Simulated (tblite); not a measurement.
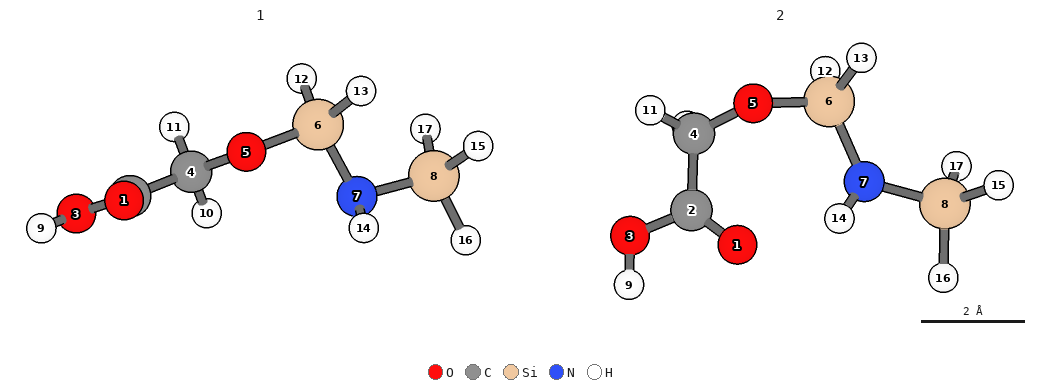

Two geometries of C$_{2}$H$_{9}$NO$_{3}$Si$_{2}$, drawn at one scale. One is the start of a relaxation, the other its converged end. A ball-and-stick model, seen at a tilt.

The calculation used GFN2-xTB geometry optimisation, gas phase in tblite. 

Which of the two is the end point?

Structure 2 is the relaxed one. The energy falls by 78.0 kJ/mol in 233 geometry steps. The atom that moves furthest after the best rigid fit is O1 (2.32 Å). By element the largest moves are O 2.32 Å, H 1.89 Å, C 0.91 Å, Si 0.63 Å, N 0.43 Å. Among the contacts that change: Si6–Si8 2.748 → 3.115 Å, C4–O5 1.430 → 1.378 Å, N7–Si8 1.685 → 1.730 Å, Si6–N7 1.687 → 1.723 Å. Among the angles between lasting bonds that change: Si6–N7–Si8 109.2° → 128.9°, O5–Si6–H13 108.7° → 97.0°, C4–O5–Si6 118.0° → 129.4°. Among other motions, groups turn about C4–O5 by about 100°. The run took 2 s on 1 thread of Arm Neoverse V1 (shared host).
